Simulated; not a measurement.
# The potential step between two gates: 2H-WSSe under blue phosphorene, AA'

Two oppositely charged gates put a neutral stack in a displacement field D. The voltage between them is D/ε₀ times an electrical distance, shorter than the real one because the stack screens.

Set-up. Plane waves with PAW datasets (the program's set soft_2), PBE-D3(BJ); isolated slab, charged sheets 5 Å from the outer atoms behind model barriers, atoms held. Voltages count from the uncharged case.

| run | D/ε₀ (V/nm) | step in an electron's potential, upper less lower gate (eV) |
| --- | --- | --- |
| run 1 | 0.000 | 0.000 |
| run 2 | 0.543 | 0.455 |
| run 3 | 1.086 | 0.910 |
| run 4 | 2.171 | 1.820 |
| run 5 | 4.343 | ? |

**Question.** What value belongs in the row marked “?”, and how far can the other rows tell?

A least-squares line through the 4 rows shown has slope 0.8383 and intercept −0.0001; no row lies more than 0.001 eV off it. The size of the slope, 0.838 nm, is the electrical distance; the sheets are 1.753 nm apart, and screening reaches beyond the outer atoms. At 4.343 it gives 0.8383 × 4.343 + (−0.0001) = 3.641 eV, beyond the rows fitted. Rounding and scatter of the rows alone allow about ±0.003 eV there.

The run itself gives 3.634 eV: a miss of −0.007 eV, or 0.2 % of the value. Screening stays linear to within 1 % over this range.

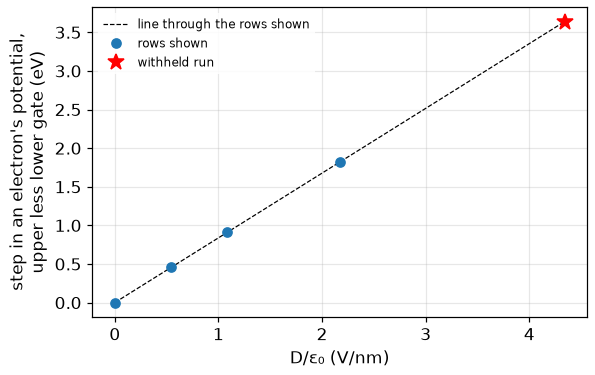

The fit and the withheld run.

**Limits.** The gates are model sheets, not atoms. Spin-orbit coupling is left out, which changes the bands of elements this heavy.

Wall times in the study that this comes from, which may hold more runs than are used here (PBE-D3(BJ), P2WSeS, 5 atoms, cutoff 420 eV), all on 4 threads of Arm Neoverse V2, shared host:

| run | k-mesh | runs | wall time |
| --- | --- | --- | --- |
| cell relaxation | 12×12×1 | 1 | 48 s |
| SCF, bands and DOS | 54×54×1 | 3 | 2.3 to 2.9 min each |
| SCF and bands | 54×54×1 | 2 | 2.4 to 2.5 min each |
